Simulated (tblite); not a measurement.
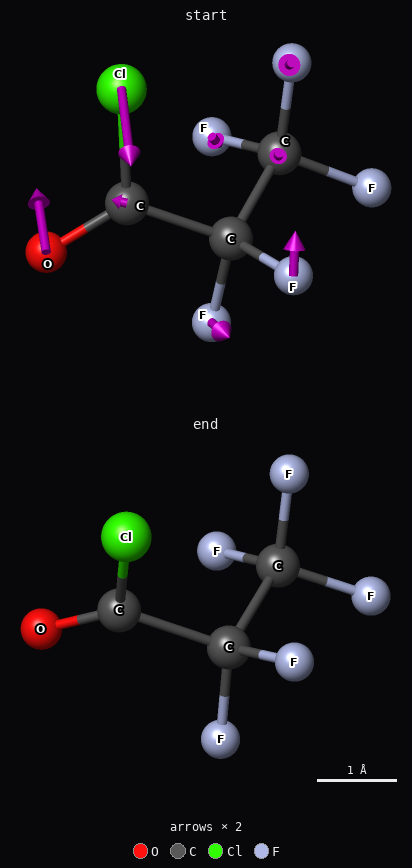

The structure of C$_{3}$OClF$_{5}$ before (top) and after (bottom) a relaxation, at one scale. The purple arrows give the displacements, magnified 2 times.

The picture is a ball-and-stick view, seen from a free direction.

Method: tblite, GFN2-xTB geometry optimisation, gas phase. 

### Describe what moved and what it gained.

After 73 geometry steps the energy has fallen by 64.1 kJ/mol. The atom that moves furthest after the best rigid fit is the Cl atom (0.68 Å). Largest moves by element: Cl 0.68 Å, O 0.51 Å, F 0.29 Å, C 0.12 Å. Among the contacts that change: C–C 1.480 → 1.553 Å, C–O 1.242 → 1.181 Å, C–F 1.390 → 1.329 Å, C–F 1.407 → 1.346 Å. Among the angles between lasting bonds that change: F–C–C 114.9° → 108.7°, Cl–C–C 117.6° → 111.7°, F–C–F 112.7° → 108.1°. Groups turn about C–C by about 35°.
